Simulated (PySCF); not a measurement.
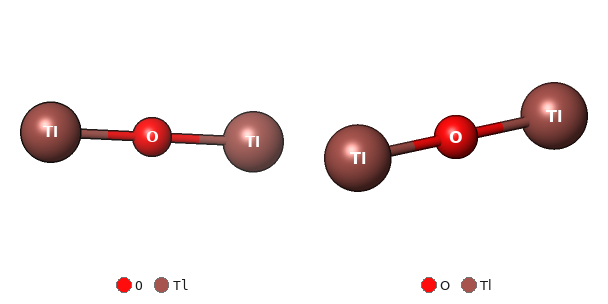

Two views of one molecule.

The geometry was computed by an optimisation with PBE0/def2-TZVP with core potentials.

**What is the molecular formula?**

Tl₂O, 3 atoms: 2 thallium and 1 oxygen.

**What is the point group of this geometry?**

D∞h.

**Count the bonded pairs by element.**

2 O–Tl. Sticks follow a distance rule.

The parts below concern this one geometry. Atoms keep their numbers from picture to picture.

## Shape

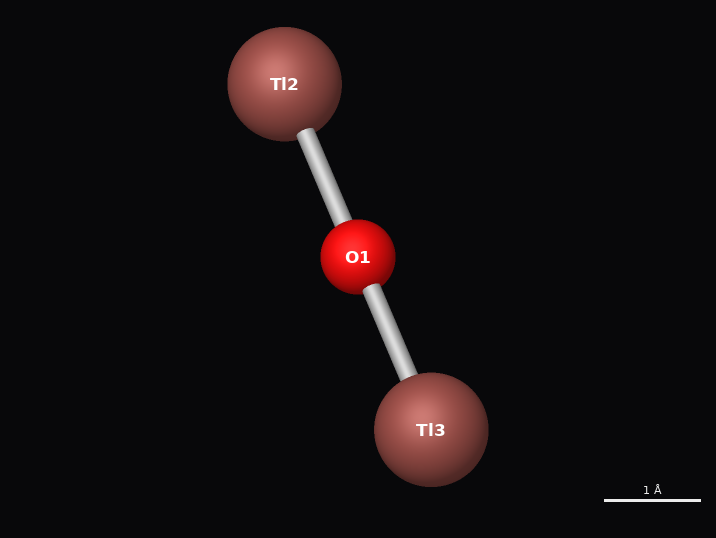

What are the angles Tl2–O1–Tl3?

```
     angle  degrees
Tl2–O1–Tl3    180.0
```

## Electronic properties

Properties computed with RKS-based PBE0, O def2-TZVP, Tl def2-TZVP with ECP60; scalar-relativistic core potentials; density fitting (PySCF 2.14.0).

**Give the harmonic zero-point energy at this level.**

5.5 kJ/mol.

**Give the LUMO energy (Kohn–Sham orbital) at this level.**

−0.95 eV.

**Give the mean static polarisability at this level.**

95.1 bohr³.

**Give the HOMO energy (Kohn–Sham orbital) at this level.**

−5.80 eV.

## Vibrations

Harmonic vibrations computed with RKS-based PBE0, O def2-TZVP, Tl def2-TZVP with ECP60; scalar-relativistic core potentials; density fitting (PySCF 2.14.0) at a stationary point of the same level.

**List the wavenumbers.**

4 modes: 50, 50, 145, 682 cm⁻¹.

## Charges

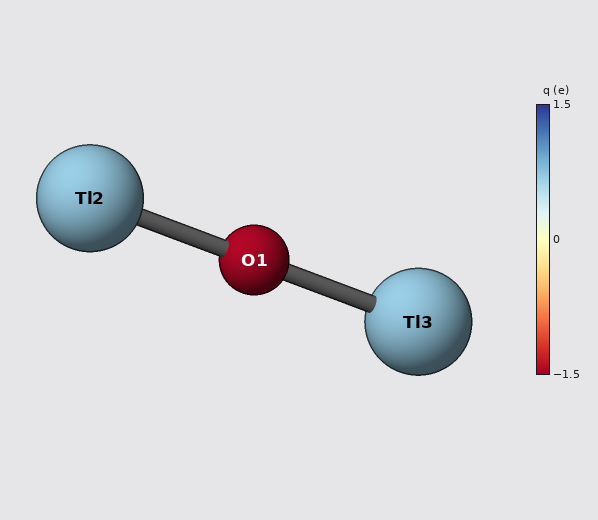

Atoms are coloured by their atomic polar tensor charges. Method: RKS-based PBE0, O def2-TZVP, Tl def2-TZVP with ECP60; scalar-relativistic core potentials; density fitting (PySCF 2.14.0).

Give the atomic polar tensor charges atom by atom.

| atom | value (e) |
| --- | --- |
| O1 | −1.45 |
| Tl2 | 0.73 |
| Tl3 | 0.73 |

Run times: of two timed runs behind this (inputs of 3 atoms), the shorter took 13 s of wall time and the longer 16 s, on 4 threads of Intel Xeon 6975P-C (Granite Rapids), where recorded. Some hosts were shared with other jobs, which can slow a run.
